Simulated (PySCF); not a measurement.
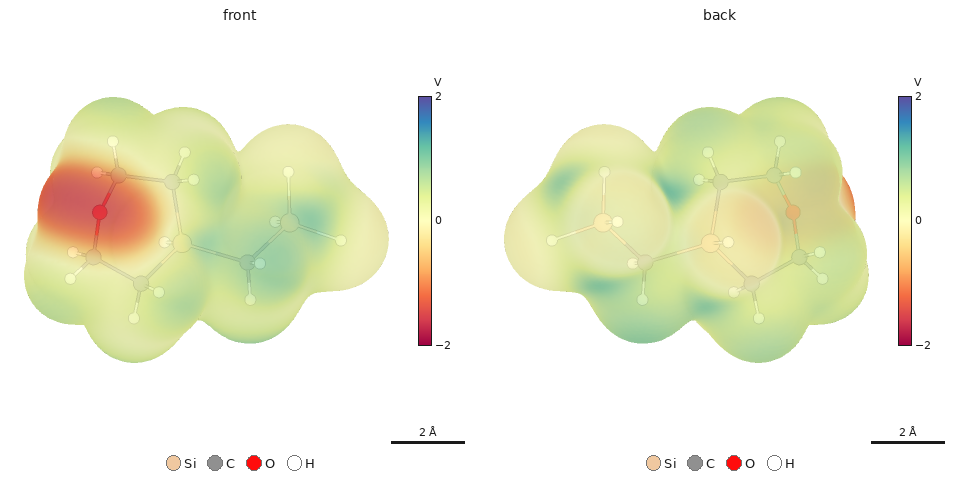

C5H14OSi2. The molecular electrostatic potential painted on the density surface at 0.002 e/bohr³, seen from the front and from behind; the colour scale runs from red (negative) to blue (positive).

Geometry: PBE0-D3(BJ)/def2-SVP.

Method: PBE0/pcSseg-1, SCF density, gas phase, non-relativistic (PySCF).

```yaml
atoms:
  - { symbol: Si, position_ang: [3.1929, 0.7977, 0.6776] }
  - { symbol: C, position_ang: [1.8768, -0.5315, 0.8732] }
  - { symbol: Si, position_ang: [0.2194, -0.1344, 0.0784] }
  - { symbol: C, position_ang: [-1.0796, -1.4827, 0.3136] }
  - { symbol: C, position_ang: [-2.4712, -0.9053, 0.0380] }
  - { symbol: O, position_ang: [-2.7745, 0.2169, 0.8238] }
  - { symbol: C, position_ang: [-2.0979, 1.3956, 0.4721] }
  - { symbol: C, position_ang: [-0.6119, 1.3786, 0.8401] }
  - { symbol: H, position_ang: [3.4783, 1.0398, -0.7704] }
  - { symbol: H, position_ang: [2.7278, 2.0856, 1.2811] }
  - { symbol: H, position_ang: [4.4689, 0.4026, 1.3504] }
  - { symbol: H, position_ang: [2.2649, -1.4721, 0.4444] }
  - { symbol: H, position_ang: [1.7173, -0.7131, 1.9505] }
  - { symbol: H, position_ang: [0.4186, 0.1007, -1.3907] }
  - { symbol: H, position_ang: [-1.0386, -1.8444, 1.3556] }
  - { symbol: H, position_ang: [-0.8906, -2.3507, -0.3391] }
  - { symbol: H, position_ang: [-2.5665, -0.6516, -1.0393] }
  - { symbol: H, position_ang: [-3.2511, -1.6504, 0.2616] }
  - { symbol: H, position_ang: [-2.6188, 2.2103, 0.9995] }
  - { symbol: H, position_ang: [-2.2136, 1.5890, -0.6157] }
  - { symbol: H, position_ang: [-0.5123, 1.3223, 1.9381] }
  - { symbol: H, position_ang: [-0.1293, 2.3168, 0.5220] }
```

Describe the electrostatic potential map.

Answer. The most negative region (about −1.6 V) lies over O6, the most positive (about +1.0 V) over Si1, Si3 and H12. O6 is a likely acceptor of a hydrogen bond.

Time and hardware: a run of the PBE0/pcSseg-1 NMR shielding calculation behind this (22 atoms in its input) took 2.1 min of wall time on one thread of Intel Xeon at 2.5 GHz, with a peak memory of 1 GiB. The host was shared with other jobs, which can slow a run.
